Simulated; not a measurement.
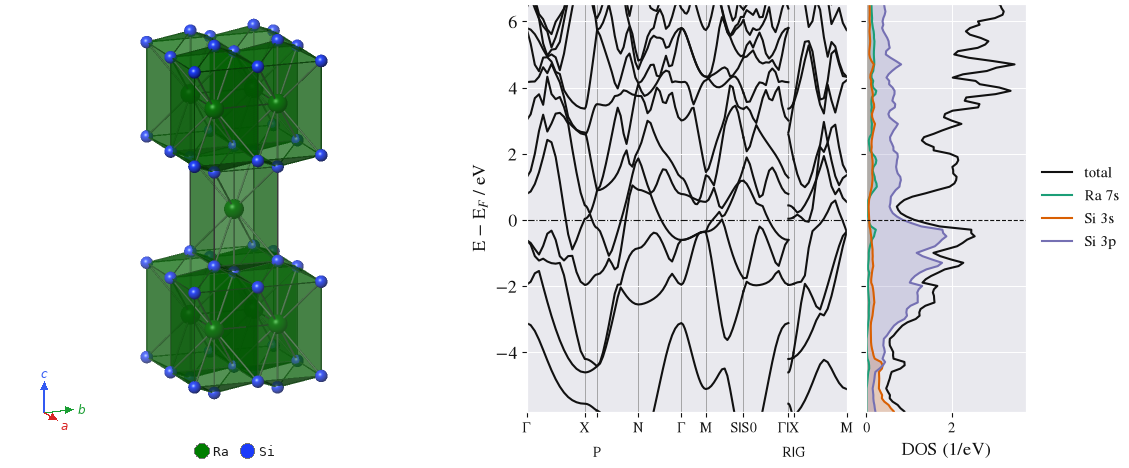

Write a caption that states what the plot shows.

Band structure and density of states of RaSi$_{2}$, space group I4/mmm, 3 atoms in the cell, MoSi2 type, beside the structure. Method: DFT PBEsol, scalar-relativistic, plane waves, PAW, no spin polarisation, 12×12×12 k mesh. Energies are counted from the Fermi level. The partial curves are projected on Löwdin-orthogonalised atomic shells; they sum to less than the total at higher energies, where shells without a projector contribute.

A metal: bands cross the Fermi level along this path. At Γ the nearest levels lie 0.61 eV below and 0.78 eV above the Fermi level. The density of states at the Fermi level isn't well fixed here: it changes fast, and within 0.3 eV it runs from 0.75 to 2.5 per eV and cell.

The structure was built from a prototype or by substitution, so it need not be a known phase. Spin-orbit coupling is left out, which matters for Ra.

Timing: a run of the PBEsol single point behind this (3 atoms in its input) took 52 s of wall time on 4 threads of Arm Neoverse N1, with a peak memory of 1.2 GiB. The host was shared with other jobs. The program was a development build.
